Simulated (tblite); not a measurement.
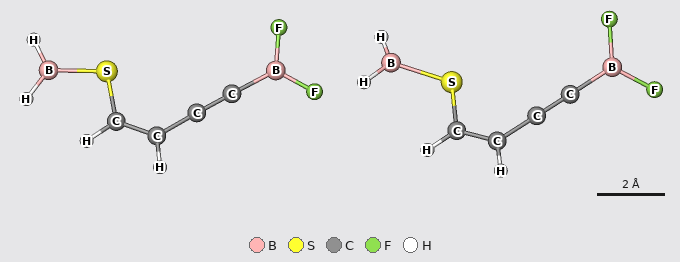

Two geometries of C₄H₄B₂F₂S, drawn at one scale. One is the start of a relaxation, the other its converged end. A ball-and-stick model, seen at a tilt.

The calculation used GFN2-xTB geometry optimisation, gas phase (tblite). 

Q: Which one is relaxed?

A: The left one is the relaxed one. The energy falls by 0.918 eV in 67 geometry steps. The atom that moves furthest after the best rigid fit is an H atom (0.54 Å). Largest moves by element: H 0.54 Å, F 0.43 Å, S 0.39 Å, C 0.27 Å, B 0.24 Å. Among the contacts that change: B–S 1.906 → 1.755 Å, B–F 1.446 → 1.321 Å, C–C 1.433 → 1.400 Å, B–C 1.534 → 1.507 Å. Among the angles between lasting bonds that change: F–B–F 121.0° → 114.5°, B–S–C 109.7° → 103.3°, S–C–C 118.2° → 123.8°. The run took 0.74 s on 1 thread of Arm Neoverse N1 (shared host).
